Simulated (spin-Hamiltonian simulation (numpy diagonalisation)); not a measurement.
# Energy levels of Rh²⁺ in a magnetic field

Levels of a spin Hamiltonian for Rh²⁺ with the field along x. Spin S = 1/2; g = 2.3382, 2.3485 and 1.9983 along x, y and z; A⊥(¹⁰³Rh) = −59.4 MHz and A∥(¹⁰³Rh) = −47.6 MHz.

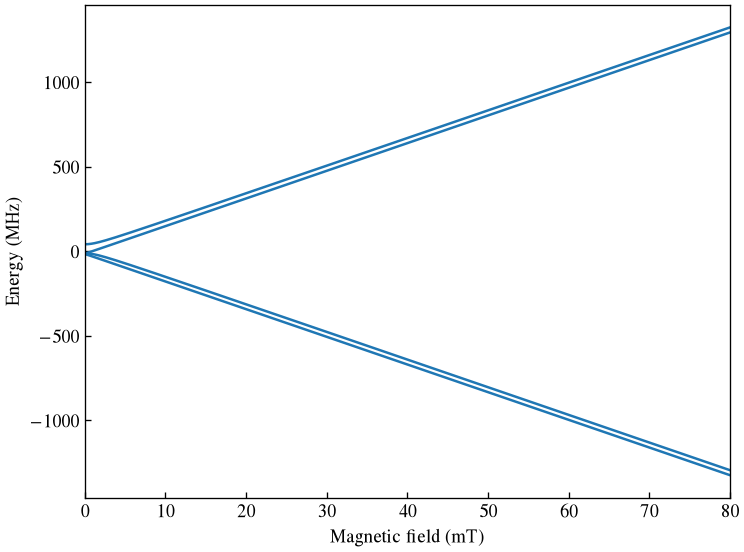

The diagram has 4 levels: 2S + 1 = 2 for the electron spin times 2I + 1 = 2 for the ¹⁰³Rh nucleus. At zero field they fall into three groups between 0 and 59.4 MHz above the lowest. The splitting comes from the hyperfine coupling alone. Towards strong fields the slopes approach ±g μ_B/2h = ±16.4 GHz/T. Within each bundle neighbouring levels end up about |A|/2 = 29.7 MHz apart, with A the hyperfine coupling along x.

Values given without a source come from calculations.
